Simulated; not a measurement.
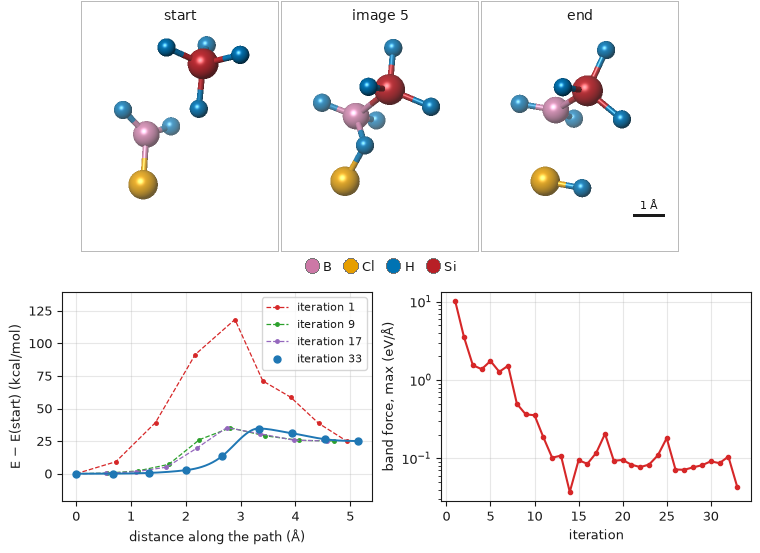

A search for the minimum-energy path of BSiH6Cl, made up at the start of BH₂Cl and SiH₄ by the nudged elastic band. Images are numbered from 0 (start) to 8 (end). The plot follows the band through its iterations. A ball-and-stick model, seen from a free direction.

Theory: RKS B3LYP-D4/def2-SVP. Set-up: 7 movable images; climbing image; force threshold 0.05 eV/Å; iteration limit 60; starting path through a guess of the saddle point.

Question: How did the profile develop, and is the result final?

Answer: The result is final at these settings. The band converged in 33 iterations. The largest component of the band force went from 10 to 0.044 eV/Å. The climbing image converged on the top of the path. Its vibrational analysis gives one imaginary mode (538i cm⁻¹), as a transition state must have. The first iteration put the highest image at 118.3 kcal/mol. Forward barrier 34.7 kcal/mol, backward barrier 9.6 kcal/mol, with image 5 at the top; the reaction energy is +25.1 kcal/mol.

Limits of the set-up: the start holds two separate molecules, 2.6 Å apart at their closest, whose relative position is a soft coordinate.

Cost: 9.3 min on 1 thread of Arm Neoverse V2 (shared host), peak memory 0.15 GiB.
